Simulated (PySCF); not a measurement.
## Electronic structure of C2H3FGeO in real space

The calculation's input:

```
{"job": {"kind": "uv", "xc": "PBE0", "basis": "def2-SVPD", "nstates": 8, "ntriplets": 3}, "charge": 0, "multiplicity": 1}
F      1.517082    -0.265423     1.754042
C      0.700730    -0.037593     0.713105
C      0.779349     0.890760    -0.240674
O     -0.275766     0.745249    -1.095044
Ge    -0.940376    -0.721531    -0.108543
H      1.488890     1.679760    -0.432230
H     -0.947355    -1.928384    -1.016985
H     -2.313499    -0.353426     0.401764
```

Command:

```sh
OMP_NUM_THREADS=1 python probes_run.py task.json out
```

Geometry: GFN2-xTB.

The calculation used PBE0/def2-SVPD, SCF density, gas phase (PySCF 2.14.0).

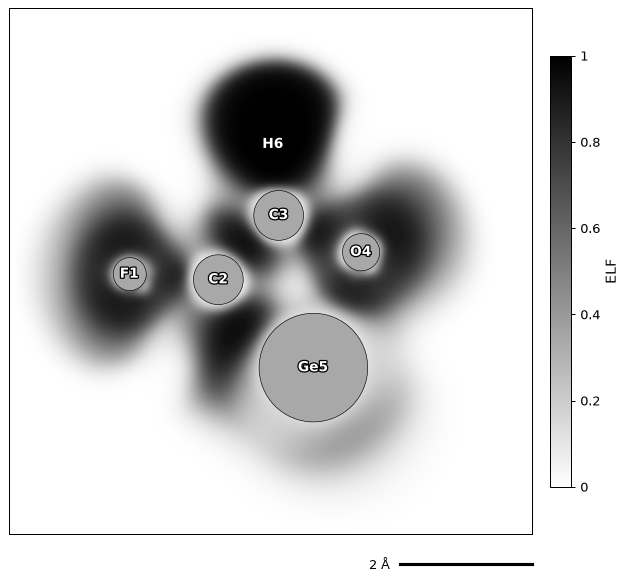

Figure 1. ELF on the plane of atoms F1, C2 and Ge5. Grey discs cover the atomic cores.

Question: What do the fields say about this system?

Answer:
- The plane passes through F, C, O, Ge and H nuclei.
- C–C (1.33 Å): the ELF peaks at about 0.90 between the atoms: a multiple bond.
- C–F (1.34 Å): the ELF peaks at about 0.85 between the atoms (a polar covalent bond).
- C–O (1.37 Å): the ELF peaks at about 0.90 between the atoms, as expected for a polar covalent bond.
- Ge–O (1.89 Å): the ELF peaks at about 0.85 in the valence shell of O, 0.6 Å from its nucleus, and is about 0.35 at the midpoint.
- C–Ge (1.96 Å): the ELF peaks at about 0.85 in the valence shell of C, 0.7 Å from its nucleus, and is about 0.60 at the midpoint.
- The ELF also peaks beside F1 and O4, away from the bonds: lone-pair regions.

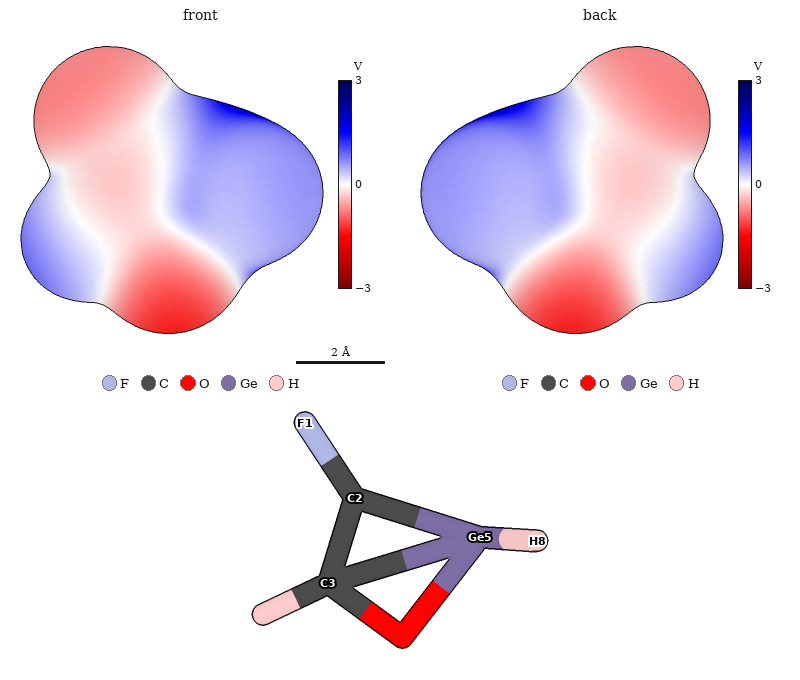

Figure 2. The electrostatic potential painted on the density surface at 0.001 e/bohr³, seen from the front and from behind; the colour scale runs from red (negative) to blue (positive). The bare structure is drawn below in the same view.

Question: Describe the electrostatic potential map.

Answer: The most negative region (about −1.3 V) lies over O4, the most positive (about +2.1 V) over Ge5. O4 is a likely acceptor of a hydrogen bond.

Cost: the TDDFT PBE0/def2-SVPD run behind this (8 atoms in its input) needed 44 s on one thread of Intel Xeon at 2.5 GHz, with a peak memory of 0.61 GiB. The host was shared with other jobs, which can slow a run.
